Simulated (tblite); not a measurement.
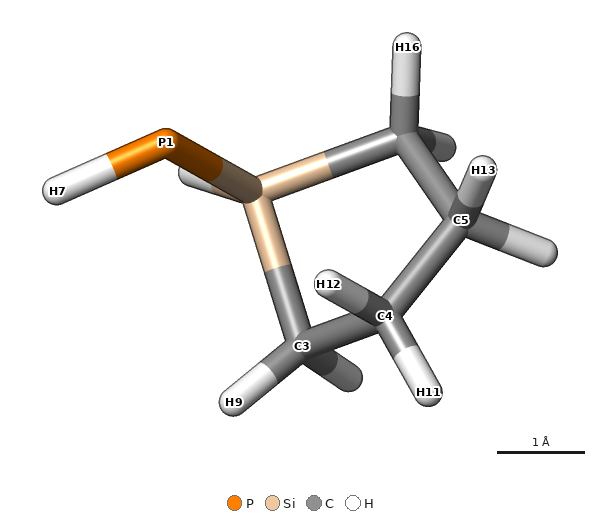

*The starting structure (stick view, seen at a tilt; atoms are numbered from 1 in the order of the input).*

Bond lengths as drawn: C–C 1.47 to 1.54 Å, C–H 1.09 to 1.13 Å, C–Si 1.85 to 1.88 Å, H–P 1.39 Å, H–Si 1.45 Å and P–Si 2.14 Å.

Geometry relaxation of C4H10PSi (part 1 of 2)

The run: geometry relaxation of C4H10PSi, multiplicity 2, SMILES [PH][SiH]1CCCC1. Method and program: GFN2-xTB geometry optimisation, gas phase (tblite 0.8.0).

It belongs to a series of runs on one base structure; here: H removed from P.

### Input
```
{"job": {"kind": "relax", "xc": "GFN2-xTB", "basis": "xTB"}, "charge": 0, "multiplicity": 2}
P      2.242700     0.949000    -0.743700
Si     0.885200     0.476000     0.842900
C      0.273700    -1.279300     0.534000
C     -0.452500    -0.896000    -0.767200
C     -1.323600     0.267000    -0.535400
C     -0.766000     1.211300     0.454800
H      3.473000     0.312300    -0.617900
H      1.386100     0.691600     2.186200
H      1.078800    -1.985300     0.317900
H     -0.437800    -1.592800     1.318700
H     -0.930700    -1.767100    -1.237600
H      0.357800    -0.586200    -1.457300
H     -1.371500     0.848100    -1.492600
H     -2.354300    -0.040100    -0.314200
H     -1.388800     1.144300     1.389800
H     -0.679700     2.256000     0.110300
```

The first line tells a small driver script what to run in tblite; the rest is the geometry in Å.

Machine: 1 CPU thread, shared host.

Launched with:
```bash
OMP_NUM_THREADS=1 python <driver script> task.json out
```

### What the program printed
```
step      E/eV     max force
  0    -485.17401    3.155
  1    -485.47109    1.348
  2    -485.56496    0.854
  3    -485.68371    0.573
  4    -485.71344    0.491
  5    -485.73043    0.340
  6    -485.74248    0.257
  7    -485.75399    0.292
  8    -485.76712    0.459
  9    -485.78257    0.457
 10    -485.79543    0.287
 11    -485.80390    0.256
 12    -485.81045    0.233
 13    -485.81557    0.259
 14    -485.81959    0.191
 15    -485.82306    0.131
 16    -485.82675    0.141
 17    -485.83071    0.182
 18    -485.83438    0.169
 19    -485.83778    0.129
 20    -485.84181    0.171
 21    -485.84693    0.199
 22    -485.85237    0.205
 23    -485.85689    0.169
 24    -485.86028    0.152
 25    -485.86325    0.136
 26    -485.86633    0.152
 27    -485.86909    0.114
 28    -485.87112    0.117
 29    -485.87287    0.110
 30    -485.87498    0.122
 31    -485.87761    0.151
 32    -485.88036    0.132
 33    -485.88262    0.138
 34    -485.88454    0.128
 35    -485.88675    0.135
 36    -485.88981    0.209
 37    -485.89376    0.184
 38    -485.89844    0.181
 39    -485.90292    0.164
 40    -485.90711    0.157
 41    -485.91167    0.168
 42    -485.91801    0.174
 43    -485.92184    0.228
 44    -485.93039    0.248
 45    -485.93743    0.261
 46    -485.95557    0.371
 47    -485.95923    0.454
 48    -485.97590    0.283
 49    -485.98895    0.345
 50    -485.99821    0.216
 51    -486.00674    0.201
 52    -486.01284    0.171
 53    -486.01820    0.131
 54    -486.02210    0.135
 55    -486.02467    0.130
 56    -486.02662    0.123
 57    -486.02841    0.104
 58    -486.03047    0.106
 59    -486.03271    0.090
 60    -486.03368    0.067
 61    -486.03482    0.085
 62    -486.03578    0.083
 63    -486.03677    0.071
 64    -486.03773    0.071
 65    -486.03872    0.071
 66    -486.03961    0.063
 67    -486.04037    0.060
 68    -486.04101    0.071
 69    -486.04159    0.055
 70    -486.04209    0.047
 71    -486.04255    0.051
 72    -486.04308    0.071
 73    -486.04377    0.077
 74    -486.04455    0.055
 75    -486.04519    0.057
 76    -486.04564    0.056
 77    -486.04609    0.063
 78    -486.04667    0.066
 79    -486.04736    0.077
 80    -486.04802    0.081
 81    -486.04866    0.062
 82    -486.04930    0.060
 83    -486.04990    0.067
 84    -486.05034    0.064
 85    -486.05079    0.036
 86    -486.05112    0.031
 87    -486.05142    0.040
 88    -486.05189    0.053
 89    -486.05235    0.052
 90    -486.05293    0.057
 91    -486.05358    0.059
 92    -486.05421    0.054
 93    -486.05475    0.055
 94    -486.05526    0.088
 95    -486.05591    0.059
 96    -486.05685    0.064
 97    -486.05839    0.108
 98    -486.05894    0.067
 99    -486.05952    0.069
100    -486.06026    0.072
101    -486.06073    0.056
102    -486.06142    0.051
103    -486.06186    0.045
104    -486.06222    0.051
105    -486.06262    0.049
106    -486.06306    0.047
107    -486.06348    0.030
108    -486.06367    0.040
109    -486.06381    0.029
110    -486.06396    0.033
111    -486.06421    0.039
112    -486.06457    0.046
113    -486.06505    0.040
114    -486.06538    0.050
115    -486.06567    0.036
116    -486.06582    0.034
117    -486.06597    0.034
118    -486.06610    0.036
119    -486.06633    0.037
120    -486.06657    0.042
121    -486.06689    0.045
122    -486.06720    0.035
123    -486.06738    0.032
124    -486.06744    0.038
125    -486.06754    0.025
126    -486.06763    0.026
127    -486.06782    0.025
128    -486.06790    0.020
129    -486.06797    0.013
130    -486.06799    0.009
```

### Trajectory as extended XYZ (Å, eV, eV/Å), 14 of the 131 frames kept, from step=0 to step=130
```
16
Properties=species:S:1:pos:R:3:forces:R:3 step=0 energy=-485.17401
P     2.2427    0.9490   -0.7437    1.0020   0.9410  -1.7220
Si    0.8852    0.4760    0.8429    1.1300  -0.5440   1.8650
C     0.2737   -1.2793    0.5340   -0.3640   0.1510  -0.2180
C    -0.4525   -0.8960   -0.7672    1.3690  -1.8730  -0.3280
C    -1.3236    0.2670   -0.5354   -1.9000   1.0650  -2.2830
C    -0.7660    1.2113    0.4548   -0.4710   1.1670   1.9170
H     3.4730    0.3123   -0.6179   -0.2480  -0.1790   0.5100
H     1.3861    0.6916    2.1862    0.0410   0.0880   0.3960
H     1.0788   -1.9853    0.3179   -0.4610  -0.1730   0.3660
H    -0.4378   -1.5928    1.3187    0.5340  -0.2870  -0.5240
H    -0.9307   -1.7671   -1.2376   -0.2220   0.2540   0.1530
H     0.3578   -0.5862   -1.4573   -0.2590  -0.2370  -0.0750
H    -1.3715    0.8481   -1.4926   -0.3340  -0.5590   0.3110
H    -2.3543   -0.0401   -0.3142    0.1390   0.0620   0.1290
H    -1.3888    1.1443    1.3898    0.5140   0.5970  -0.7390
H    -0.6797    2.2560    0.1103   -0.4700  -0.4740   0.2420
16
Properties=species:S:1:pos:R:3:forces:R:3 step=10 energy=-485.79543
P     2.3018    1.1047   -0.7896    0.1770   0.1540  -0.0600
Si    0.9743    0.5006    0.8902   -0.0920  -0.2710  -0.0250
C     0.3179   -1.2593    0.4890   -0.0660  -0.0080  -0.0890
C    -0.4197   -0.9377   -0.8064   -0.1830   0.0860  -0.1010
C    -1.3280    0.2865   -0.5838   -0.0310  -0.0170  -0.0080
C    -0.7376    1.2282    0.4830   -0.0100  -0.0480  -0.0650
H     3.3700    0.2747   -0.4671   -0.0160  -0.0300   0.0800
H     1.4371    0.7032    2.2615    0.0370   0.0040   0.0860
H     1.0384   -2.0638    0.3464    0.0900   0.1580  -0.0380
H    -0.3961   -1.6085    1.2348    0.0310   0.0810   0.0610
H    -1.0062   -1.7755   -1.1844   -0.0440  -0.1060   0.0820
H     0.3195   -0.6974   -1.5802   -0.0120  -0.0020   0.0220
H    -1.4653    0.8104   -1.5276    0.1200   0.0890  -0.1040
H    -2.3275   -0.0336   -0.2880    0.0060  -0.1310   0.1670
H    -1.3621    1.2188    1.3715   -0.0670  -0.0150   0.0960
H    -0.7242    2.2578    0.1393    0.0610   0.0550  -0.1020
16
Properties=species:S:1:pos:R:3:forces:R:3 step=20 energy=-485.84181
P     2.4118    1.2209   -0.6885    0.0240  -0.0620   0.0980
Si    0.9774    0.5029    0.8685    0.0240  -0.0050  -0.0910
C     0.3262   -1.2393    0.4525   -0.0270  -0.1300  -0.1080
C    -0.4634   -0.9610   -0.8206   -0.0520   0.0970  -0.0500
C    -1.3476    0.2723   -0.5839   -0.0930   0.0820   0.0310
C    -0.7317    1.2220    0.4611   -0.0480   0.0790  -0.0250
H     3.3506    0.2442   -0.3712    0.0530   0.0240  -0.0280
H     1.4449    0.6697    2.2435    0.0020   0.0010   0.1160
H     1.0730   -2.0058    0.2850    0.1150  -0.1160   0.0050
H    -0.3522   -1.5905    1.2286    0.0520  -0.0370   0.0480
H    -1.0738   -1.8128   -1.1351    0.0510   0.0210   0.0920
H     0.2388   -0.7514   -1.6324    0.0400   0.0020  -0.0190
H    -1.4937    0.8097   -1.5213   -0.0470  -0.0720  -0.0370
H    -2.3266   -0.0604   -0.2378   -0.0590   0.0300   0.0060
H    -1.3571    1.2474    1.3513    0.0060   0.0240   0.0320
H    -0.6840    2.2411    0.0890   -0.0400   0.0610  -0.0710
16
Properties=species:S:1:pos:R:3:forces:R:3 step=30 energy=-485.87498
P     2.5791    1.3068   -0.4891   -0.0380  -0.0270  -0.0250
Si    0.9729    0.5063    0.8453    0.0740   0.0960  -0.0160
C     0.3667   -1.2410    0.3962   -0.0490  -0.0510  -0.0210
C    -0.5227   -0.9744   -0.8136    0.0050   0.0080  -0.0500
C    -1.4008    0.2629   -0.5697   -0.0340   0.0570   0.0540
C    -0.7310    1.2494    0.4050    0.0470   0.0650   0.0460
H     3.4270    0.2210   -0.2909   -0.0160   0.0140   0.0240
H     1.3859    0.6124    2.2521   -0.0770   0.0200   0.0450
H     1.1349   -1.9734    0.1661    0.0590  -0.0080  -0.0580
H    -0.2245   -1.6446    1.2153   -0.0630  -0.0450   0.0450
H    -1.1439   -1.8414   -1.0505    0.0180   0.0180  -0.0200
H     0.1194   -0.7788   -1.6754    0.0370  -0.0410  -0.0440
H    -1.5981    0.7547   -1.5254   -0.0070  -0.0370   0.0550
H    -2.3651   -0.0464   -0.1661   -0.0230  -0.0380   0.0490
H    -1.3275    1.3472    1.3124   -0.0030  -0.0270  -0.0280
H    -0.6797    2.2482   -0.0230    0.0700  -0.0070  -0.0570
16
Properties=species:S:1:pos:R:3:forces:R:3 step=40 energy=-485.90711
P     2.6440    1.3152   -0.3780   -0.0450  -0.0700   0.0580
Si    0.9656    0.4926    0.8544    0.0610   0.0660   0.0590
C     0.4071   -1.2533    0.3284   -0.0520  -0.0390  -0.0050
C    -0.5601   -0.9748   -0.8195    0.0270  -0.0370  -0.0740
C    -1.4364    0.2479   -0.5141   -0.0220   0.0540   0.0340
C    -0.6891    1.2836    0.3398    0.0590   0.0590   0.0600
H     3.4941    0.2308   -0.1663   -0.0490   0.0330   0.0340
H     1.1544    0.6081    2.3137    0.1000  -0.0430  -0.0650
H     1.2078   -1.9156    0.0052   -0.0090  -0.0030  -0.0050
H    -0.1133   -1.7501    1.1439   -0.0260  -0.0160   0.0750
H    -1.1989   -1.8367   -1.0225    0.0280  -0.0540  -0.0010
H     0.0343   -0.7972   -1.7175   -0.0250   0.1340  -0.0780
H    -1.7735    0.6964   -1.4527   -0.0030  -0.0580   0.0770
H    -2.3263   -0.0750    0.0290    0.0050  -0.0600  -0.0100
H    -1.2626    1.5143    1.2387   -0.0360   0.0630  -0.1200
H    -0.5546    2.2227   -0.1940   -0.0120  -0.0270  -0.0420
16
Properties=species:S:1:pos:R:3:forces:R:3 step=50 energy=-485.99821
P     2.7345    1.3407   -0.0714    0.0260   0.0210  -0.0160
Si    0.9196    0.4721    0.8932    0.0350   0.0030  -0.0050
C     0.4610   -1.2483    0.1863    0.1140   0.0210   0.0790
C    -0.6313   -0.9592   -0.8430    0.0060   0.0170  -0.0170
C    -1.5024    0.2062   -0.3659   -0.0490  -0.0520  -0.0600
C    -0.6271    1.3338    0.1932   -0.1110   0.1350  -0.0510
H     3.5424    0.2368    0.1751   -0.0150  -0.0010   0.0450
H     0.9607    0.4954    2.3651    0.0280  -0.0540  -0.0090
H     1.2983   -1.7838   -0.2649   -0.0730   0.0610  -0.0110
H     0.0797   -1.8886    0.9837   -0.0720   0.0390  -0.0660
H    -1.2359   -1.8515   -1.0003   -0.1400  -0.0450  -0.0410
H    -0.1968   -0.6997   -1.8095    0.1950   0.0560   0.0430
H    -2.1183    0.5692   -1.1960   -0.0120  -0.0560   0.1400
H    -2.1717   -0.1700    0.4138    0.0590   0.1390   0.0120
H    -1.1901    1.9197    0.9248    0.1210  -0.1060  -0.0810
H    -0.3304    2.0360   -0.5955   -0.1130  -0.1800   0.0380
16
Properties=species:S:1:pos:R:3:forces:R:3 step=60 energy=-486.03368
P     2.7547    1.3427   -0.0066    0.0540  -0.0150  -0.0120
Si    0.9085    0.4729    0.8875   -0.0140   0.0390  -0.0500
C     0.4617   -1.2393    0.1576   -0.0060  -0.0170  -0.0180
C    -0.6477   -0.9369   -0.8494    0.0100  -0.0450  -0.0300
C    -1.5232    0.1870   -0.3050    0.0170  -0.0160   0.0140
C    -0.6122    1.3348    0.1242   -0.0450   0.0340   0.0130
H     3.5422    0.2449    0.3214    0.0140   0.0260   0.0270
H     0.9280    0.4297    2.3583   -0.0270   0.0230   0.0100
H     1.3003   -1.7310   -0.3322   -0.0120  -0.0640   0.0130
H     0.0957   -1.9135    0.9315   -0.0010   0.0180  -0.0040
H    -1.2490   -1.8233   -1.0554   -0.0060  -0.0610  -0.0180
H    -0.1973   -0.6151   -1.7908   -0.0040   0.0390  -0.0130
H    -2.2500    0.5011   -1.0588    0.0160   0.0330   0.0560
H    -2.0756   -0.1799    0.5637    0.0090   0.0060  -0.0130
H    -1.1331    2.0174    0.7904   -0.0090   0.0050   0.0510
H    -0.3105    1.9174   -0.7476    0.0040  -0.0050  -0.0270
```

Run time: the GFN2-xTB geometry optimisation behind this (16 atoms in its input) took 0.73 s (wall time) on one thread of Arm Neoverse V2, with a peak memory of 0.18 GiB. The machine was shared with other jobs.
